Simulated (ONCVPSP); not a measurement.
## Pseudopotential generation for Sr

Strontium (Sr, Z = 38), core [Ar] 3d10, reference valence 4s2 4p6 5s2, valence charge 10. Computed at this level: ONCV potential, PBEsol, scalar-relativistic, made with ONCVPSP 4.0.1.

Input:
```
# ATOM AND REFERENCE CONFIGURATION
# atsym  z   nc   nv     iexc    psfile
  Sr 38.00    6    3  -116133      upf
#
#   n    l    f
    1    0    2.00
    2    0    2.00
    2    1    6.00
    3    0    2.00
    3    1    6.00
    3    2   10.00
    4    0    2.00
    4    1    6.00
    5    0    2.00
#
# PSEUDOPOTENTIAL AND OPTIMIZATION
# lmax
    3
#
#   l,   rc,      ep,       ncon, nbas, qcut
    0    2.45    0.00    4    7    4.10
    1    1.60    0.00    4    9    5.20
    2    2.70    0.15    5    9    3.80
    3    2.05    0.14    5    8    5.40
#
# LOCAL POTENTIAL
# lloc, lpopt,  rc(5),   dvloc0
    4    5    1.05    3.00
#
# VANDERBILT-KLEINMAN-BYLANDER PROJECTORs
# l, nproj, debl
    0    2    2.20
    1    2    0.60
    2    3    1.80
    3    3    2.60
#
# MODEL CORE CHARGE
# icmod, fcfact, rcfact
    0    0.00    0.00
#
# LOG DERIVATIVE ANALYSIS
# epsh1, epsh2, depsh
   -3.00    5.00    0.02
#
# OUTPUT GRID
# rlmax, drl
    6.00    0.01
#
# TEST CONFIGURATIONS
# ncnf
    4
# nvcnf
#   n    l    f
    3
    4    0    2.00
    4    1    6.00
    5    0    1.00
#
    3
    4    0    2.00
    4    1    6.00
    5    0    0.00
#
    3
    4    0    2.00
    4    1    6.00
    5    0    1.50
#
    4
    4    0    2.00
    4    1    6.00
    5    0    0.00
    4    2    1.00
#
```

Hardware: 1 CPU thread, shared host.

Command:
```bash
oncvpsp.x < Sr.dat > Sr.out
```

Output (extracts):
```
ONCVPSP  (Optimized Norm-Conservinng Vanderbilt PSeudopotential)
scalar-relativistic version 4.0.1

#   n    l    f        energy (Ha)
    1    0    2.00    -5.8528185E+02
    2    0    2.00    -7.9254900E+01
    2    1    6.00    -7.0438680E+01
    3    0    2.00    -1.2248218E+01
    3    1    6.00    -9.4040509E+00
    3    2   10.00    -4.7044764E+00
    4    0    2.00    -1.5021090E+00
    4    1    6.00    -8.3813607E-01
    5    0    2.00    -1.2995384E-01

Reference configufation results
  iterations    20
  all-electron total energy (Ha)   -3.17757486D+03

Begin loop to  construct optimized pseudo wave functions
and semi-local pseudopoentials for all angular momenta

Calculating optimized projector #   1

 for l=   0

    Fraction of norm inside rc  0.973665
    Optimizing pswf for qcut=   4.11 a_B^-1,  ecut=   8.44 Ha
    Residual kinetic energy error=  2.49D-05 Ha

    Energy error per electron        Cutoff
         Ha          eV             Ha
         0.01000     0.27211        2.72
         0.00100     0.02721        3.84
         0.00010     0.00272        6.87
         0.00001     0.00027       15.68

Calculating optimized projector #   2

 for l=   0

    Fraction of norm inside rc  0.079598
    Optimizing pswf for qcut=   4.11 a_B^-1,  ecut=   8.44 Ha
    Residual kinetic energy error=  6.74D-05 Ha

    Energy error per electron        Cutoff
         Ha          eV             Ha
         0.01000     0.27211        2.16
         0.00100     0.02721        3.62
         0.00010     0.00272        7.95
         0.00001     0.00027       21.89

WARNING wellstate: negative energy specified for n= 5 l=  1
WARNING scattering state with energy  0.25000000
WARNING will be used for the first projector

   Wellstate for l =  1  n =  5
     eigenvalue =   0.2500
     asymptotic potential =   0.7500
     half-point radius =  4.4541

Calculating optimized projector #   1

 for l=   1

    Fraction of norm inside rc  0.581291
    Optimizing pswf for qcut=   5.21 a_B^-1,  ecut=  13.59 Ha
    Residual kinetic energy error=  9.29D-04 Ha

    Energy error per electron        Cutoff
         Ha          eV             Ha
         0.01000     0.27211        5.52
         0.00100     0.02721       13.42
         0.00010     0.00272       88.58
         0.00001     0.00027      108.77

Calculating optimized projector #   2

 for l=   1

    Fraction of norm inside rc  0.097332
    Optimizing pswf for qcut=   5.21 a_B^-1,  ecut=  13.59 Ha
    Residual kinetic energy error=  3.86D-04 Ha

    Energy error per electron        Cutoff
         Ha          eV             Ha
         0.01000     0.27211        5.03
         0.00100     0.02721       10.00
         0.00010     0.00272       23.23
         0.00001     0.00027       69.63

WARNING wellstate: moderately localized bound state found for n= 4 l=  2
WARNING scattering state with energy  0.05000000
WARNING will be used for the first projector

   Wellstate for l =  2  n =  5
     eigenvalue =   0.0500
     asymptotic potential =   0.5500
     half-point radius = 25.8748

   Wellstate for l =  2  n =  6
     eigenvalue =   1.8500
     asymptotic potential =   2.3500
     half-point radius =  4.3626

   Wellstate for l =  2  n =  8
     eigenvalue =   3.6500
     asymptotic potential =   4.1500
     half-point radius =  5.1261

Calculating optimized projector #   1

 for l=   2

    Fraction of norm inside rc  0.089602
    Optimizing pswf for qcut=   3.79 a_B^-1,  ecut=   7.20 Ha
    Residual kinetic energy error=  3.93D-04 Ha

    Energy error per electron        Cutoff
         Ha          eV             Ha
         0.01000     0.27211        4.01
         0.00100     0.02721        6.34
         0.00010     0.00272       14.07
         0.00001     0.00027       37.05

Calculating optimized projector #   2

 for l=   2

    Fraction of norm inside rc  0.274775
    Optimizing pswf for qcut=   3.79 a_B^-1,  ecut=   7.20 Ha
    Residual kinetic energy error=  3.02D-02 Ha

    Energy error per electron        Cutoff
         Ha          eV             Ha
         0.01000     0.27211        8.79
         0.00100     0.02721       24.79
         0.00010     0.00272       46.69
         0.00001     0.00027       52.41

Calculating optimized projector #   3

 for l=   2

    Fraction of norm inside rc  0.145501
    Optimizing pswf for qcut=   3.79 a_B^-1,  ecut=   7.20 Ha
    Residual kinetic energy error=  1.03D-01 Ha

    Energy error per electron        Cutoff
         Ha          eV             Ha
         0.01000     0.27211       10.13
         0.00100     0.02721       17.75
         0.00010     0.00272       55.60
         0.00001     0.00027       64.88

   Wellstate for l =  3  n =  4
     eigenvalue =   0.1400
     asymptotic potential =   0.6400
     half-point radius = 15.2546

   Wellstate for l =  3  n =  6
     eigenvalue =   2.7400
     asymptotic potential =   3.2400
     half-point radius =  4.1246

   Wellstate for l =  3  n =  7
     eigenvalue =   5.3400
     asymptotic potential =   5.8400
     half-point radius =  3.6367

Calculating optimized projector #   1

 for l=   3

    Fraction of norm inside rc  0.001390
    Optimizing pswf for qcut=   5.40 a_B^-1,  ecut=  14.61 Ha
    Residual kinetic energy error=  3.85D-06 Ha

    Energy error per electron        Cutoff
         Ha          eV             Ha
         0.01000     0.27211        0.61
         0.00100     0.02721        2.20
         0.00010     0.00272        6.90
         0.00001     0.00027       12.57

Calculating optimized projector #   2

 for l=   3

    Fraction of norm inside rc  0.192135
    Optimizing pswf for qcut=   5.40 a_B^-1,  ecut=  14.61 Ha
    Residual kinetic energy error=  3.51D-02 Ha

    Energy error per electron        Cutoff
         Ha          eV             Ha
         0.01000     0.27211       17.88
         0.00100     0.02721       40.69
         0.00010     0.00272       69.92
         0.00001     0.00027       78.99

Calculating optimized projector #   3

 for l=   3

    Fraction of norm inside rc  0.181879
    Optimizing pswf for qcut=   5.40 a_B^-1,  ecut=  14.61 Ha
    Residual kinetic energy error=  2.32D-01 Ha

    Energy error per electron        Cutoff
         Ha          eV             Ha
         0.01000     0.27211       23.49
         0.00100     0.02721       53.26
         0.00010     0.00272       93.88
         0.00001     0.00027      103.70

Construct Vanderbilt / Kleinmman-Bylander projectors

B matrix Hermiticity error, ll=   0
   1   2    7.4256E-05

  Orthonormal projector coefficients  6.8963E+00  8.7759E-01

B matrix Hermiticity error, ll=   1
   1   2    8.4922E-05

  Orthonormal projector coefficients  6.4387E+00  1.6010E+00

B matrix Hermiticity error, ll=   2
   1   2    3.1147E-05
   1   3    3.0039E-05
   2   3   -1.1033E-04

  Orthonormal projector coefficients -3.6905E+00  2.9575E+00 -1.4420E+00

B matrix Hermiticity error, ll=   3
   1   2   -5.1736E-06
   1   3   -1.8479E-06
   2   3    9.9646E-05

  Orthonormal projector coefficients  1.9317E+02 -3.2361E+00 -2.4713E+00

Pseudoatom total energy  -30.980346

Diagnostic tests using Vanderbilt-Kleinman-Bylander pseudopotentials
  1 or more projectors used as specified by nproj input data

   l    rcore       rmatch      e in        delta e   norm test  slope test

   0   2.4574760   2.5320903  -1.5021090   0.0000006   1.0000905   1.0000816
   0   2.4574760   2.5320903  -0.1299538   0.0000006   1.0000142   1.0000115

   1   1.6070621   1.6558560  -0.8381361  -0.0000066   1.0000742   1.0000944
   1   1.6070621   1.6558560   0.2500000   0.0000001   1.0002032   1.0002032

   2   2.7043131   2.7864220   0.0500000   0.0000001   1.0000433   1.0000433
   2   2.7043131   2.7864220   1.8500000   0.0000185   1.0001260   1.0001260
   2   2.7043131   2.7864220   3.6500000   0.0000024   1.0002325   1.0002325

   3   2.0537608   2.1161175   0.1400000   0.0000150   1.0000448   1.0000448
   3   2.0537608   2.1161175   2.7400000   0.0000088   1.0001181   1.0001181
   3   2.0537608   2.1161175   5.3400000   0.0001206   1.0002175   1.0002175

 Testing for bound ghosts
   n   l    E NL Schr. Eq   E Basis Diag.   E Cutoff

   1   0       -1.502108       -1.502067     31.61
   2   0       -0.129953       -0.111204     31.61

   2   1       -0.838143       -0.837154    152.76

   3   2       -0.047316       -0.040943     75.84

 Testing for highly-localized positive-energy ghosts
       l    <radius>/rc     E Basis Diag.   E Cutoff

       0        0.931017        1.699741     31.61  WARNING - GHOST(+)

       3        0.396787      253.103557    116.03  WARNING - GHOST(+)

Test configuration 0

   n   l     f        eae           eps        diff
   1   0  2.0000 -585.28184953
   2   0  2.0000  -79.25489988
   2   1  6.0000  -70.43867983
   3   0  2.0000  -12.24821790
   3   1  6.0000   -9.40405086
   3   2 10.0000   -4.70447635
   4   0  2.0000   -1.50210901   -1.50210842    5.96D-07
   4   1  6.0000   -0.83813607   -0.83814266   -6.59D-06
   5   0  2.0000   -0.12995384   -0.12995327    5.69D-07

    Total energies and differences
      AE_ref= -3.17757486D+03  AE_tst= -3.17757486D+03  dif=  0.00D+00
      PS_ref= -3.09803462D+01  PS_tst= -3.09803462D+01  dif=  3.20D-14
      PSP excitation error= -3.20D-14

Test configuration 1

   n   l     f        eae           eps        diff
   1   0  2.0000 -585.51877935
   2   0  2.0000  -79.49139398
   2   1  6.0000  -70.67519542
   3   0  2.0000  -12.48427814
   3   1  6.0000   -9.64008238
   3   2 10.0000   -4.94046327
   4   0  2.0000   -1.73548144   -1.73603225   -5.51D-04
   4   1  6.0000   -1.06997547   -1.07003318   -5.77D-05
   5   0  1.0000   -0.30654424   -0.30657545   -3.12D-05

    Total energies and differences
      AE_ref= -3.17757486D+03  AE_tst= -3.17735818D+03  dif=  2.17D-01
      PS_ref= -3.09803462D+01  PS_tst= -3.07636457D+01  dif=  2.17D-01
      PSP excitation error= -2.55D-05

Test configuration 2

   n   l     f        eae           eps        diff
   1   0  2.0000 -585.80076686
   2   0  2.0000  -79.77256961
   2   1  6.0000  -70.95640555
   3   0  2.0000  -12.76463710
   3   1  6.0000   -9.92038570
   3   2 10.0000   -5.22068510
   4   0  2.0000   -2.01044080   -2.01217592   -1.74D-03
   4   1  6.0000   -1.34155445   -1.34184152   -2.87D-04

    Total energies and differences
      AE_ref= -3.17757486D+03  AE_tst= -3.17695779D+03  dif=  6.17D-01
      PS_ref= -3.09803462D+01  PS_tst= -3.03631374D+01  dif=  6.17D-01
      PSP excitation error= -1.46D-04

Test configuration 3

   n   l     f        eae           eps        diff
   1   0  2.0000 -585.39407586
   2   0  2.0000  -79.36695841
   2   1  6.0000  -70.55074642
   3   0  2.0000  -12.36010957
   3   1  6.0000   -9.51593133
   3   2 10.0000   -4.81633933
   4   0  2.0000   -1.61296057   -1.61317027   -2.10D-04
   4   1  6.0000   -0.94838925   -0.94840986   -2.06D-05
   5   0  1.5000   -0.21591106   -0.21591836   -7.30D-06

    Total energies and differences
      AE_ref= -3.17757486D+03  AE_tst= -3.17748865D+03  dif=  8.62D-02
      PS_ref= -3.09803462D+01  PS_tst= -3.08941317D+01  dif=  8.62D-02
      PSP excitation error= -7.41D-06

Test configuration 4

   n   l     f        eae           eps        diff
   1   0  2.0000 -585.44457425
   2   0  2.0000  -79.41071710
   2   1  6.0000  -70.59504941
   3   0  2.0000  -12.40465974
   3   1  6.0000   -9.56041167
   3   2 10.0000   -4.86025719
   4   0  2.0000   -1.65835342   -1.66255479   -4.20D-03
   4   1  6.0000   -0.99807908   -0.99957928   -1.50D-03
   4   2  1.0000   -0.20198627   -0.20199623   -9.97D-06

    Total energies and differences
      AE_ref= -3.17757486D+03  AE_tst= -3.17729442D+03  dif=  2.80D-01
      PS_ref= -3.09803462D+01  PS_tst= -3.06996713D+01  dif=  2.81D-01
      PSP excitation error= -2.42D-04
```

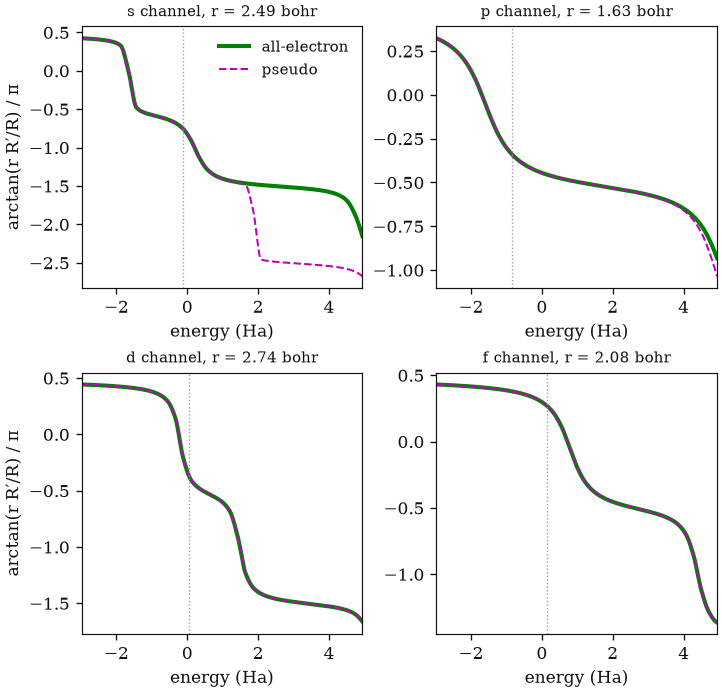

*Unwrapped phase arctan(r R′/R) in units of π against energy, all-electron (solid) and pseudo (dashed); the pseudo phase is matched to the all-electron one at the reference energy. Here R(r) is the radial function. The dotted line marks the reference energy of the channel.*

- Ghost states: Going away from the reference energies, the phases part by more than π/2 in: s at about 1.9 Ha (above its reference energy, pseudo phase lower, at the flagged ghost). Such a step is either a state that only one of the two atoms has or an ordinary level shifted in energy. The separate test gives: no bound ghost flagged; GHOST(+) flagged for s at 46.3 eV (flags above 300 eV left out).
- Poles, where the radial function vanishes at the test radius: s: all-electron at -1.4 and 2.4 Ha, pseudo at -1.4, 1.7 and 2.8 Ha; p: all-electron at 1.1 Ha, pseudo at 1.1 Ha; d: all-electron at 0.4 and 3.3 Ha, pseudo at 0.4 and 3.3 Ha; f: all-electron at 2.6 Ha, pseudo at 2.6 Ha.

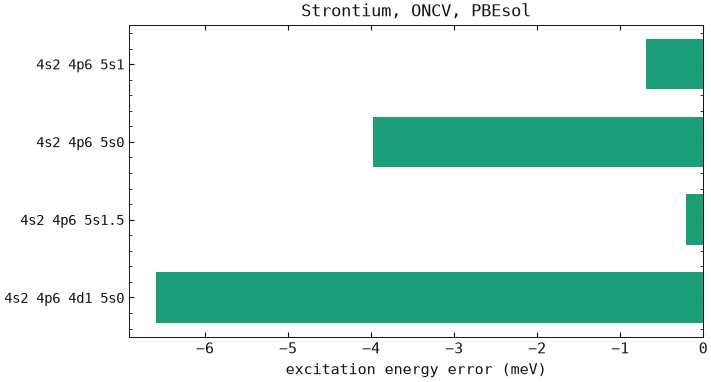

*Errors, all-electron minus pseudo, of the energies of valence configurations relative to the unpolarised reference 4s2 4p6 5s2.*

- Worst configuration: 4s2 4p6 4d1 5s0 (charge +1): the error is -6.6 meV on an all-electron energy of +7.63 eV relative to the reference, or 0.086 %.
- Errors in meV: 4s2 4p6 5s1: -0.7; 4s2 4p6 5s0: -4.0; 4s2 4p6 5s1.5: -0.2; 4s2 4p6 4d1 5s0: -6.6.

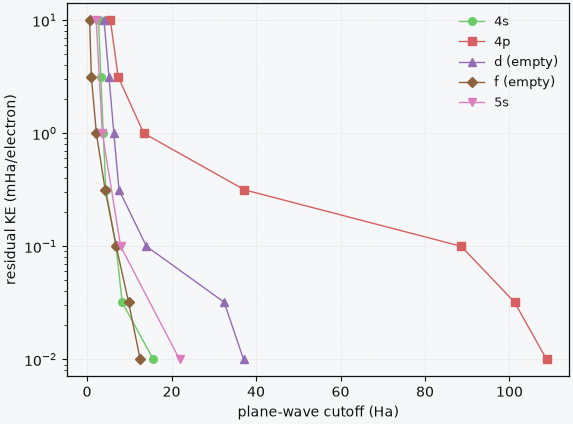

*Residual kinetic energy of the pseudo-waves (the first of each channel, and further valence shells) beyond the plane-wave cutoff, as the generator prints it.*

- Cutoffs for the occupied states: 13 Ha for 1 mHa and 89 Ha for 0.1 mHa per electron. The first is set by 4p.
- Cutoffs for 1 mHa per electron: 4p: 13 Ha; d (empty): 6.3 Ha; 4s: 3.8 Ha; 5s: 3.6 Ha; f (empty): 2.2 Ha.
- Hardest wave at 1 mHa per electron: 4p, with rc = 1.60 bohr and qcut = 5.2 1/bohr. The optimisation minimises, but can't always remove, the kinetic energy above qcut²/2 = 13.5 Ha, and a larger rc would as a rule soften the wave at some cost in transferability.

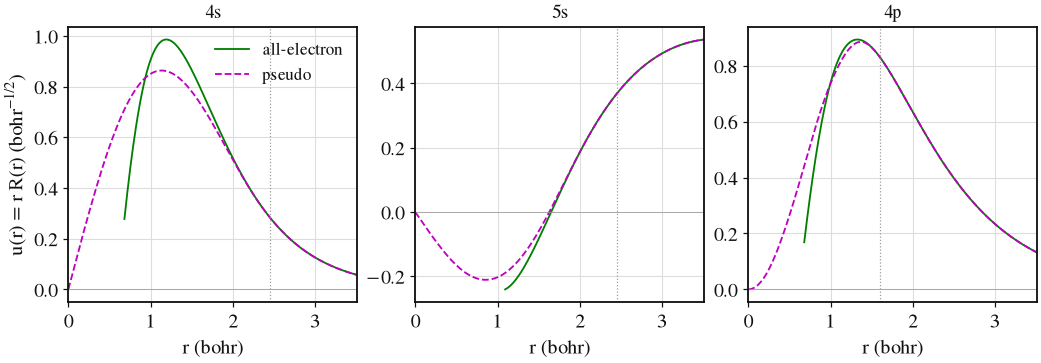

*Pseudo-waves (dashed) against the all-electron radial functions (solid). Dotted lines mark the matching radii. The innermost oscillations of some all-electron curves aren't drawn.*

Pseudo-waves: 4s has no node; 5s has a node at about 1.6 bohr; 4p has no node. A node in 5s is expected, since a lower shell of the same l is also in the valence and the two must stay orthogonal.

Key numbers:

- outcome: generated
- cutoffs needed: 13 Ha and 89 Ha (the cutoffs at which the residual kinetic energy of the hardest occupied pseudo-wave falls to 1 and 0.1 mHa per electron)
- ghost test: no bound ghost flagged; GHOST(+) flagged for s at 46.3 eV (flags above 300 eV left out)
- largest excitation error: -6.6 meV (all-electron minus pseudo) for 4s2 4p6 4d1 5s0, out of 4 test configurations
- range over which the phases arctan(r R′/R) at the test radius agree within 0.05 rad (a looser test near the poles than one of phase shifts): s: up to about 1.6 Ha; p: up to about 4.1 Ha; d: over the whole range computed; f: over the whole range computed
- wall time: 5.4 s

Remarks:

Warnings of the program, in the generation or the tests: wellstate: moderately localized bound state found for n= 4 l= 2; wellstate: negative energy specified for n= 5 l= 1.
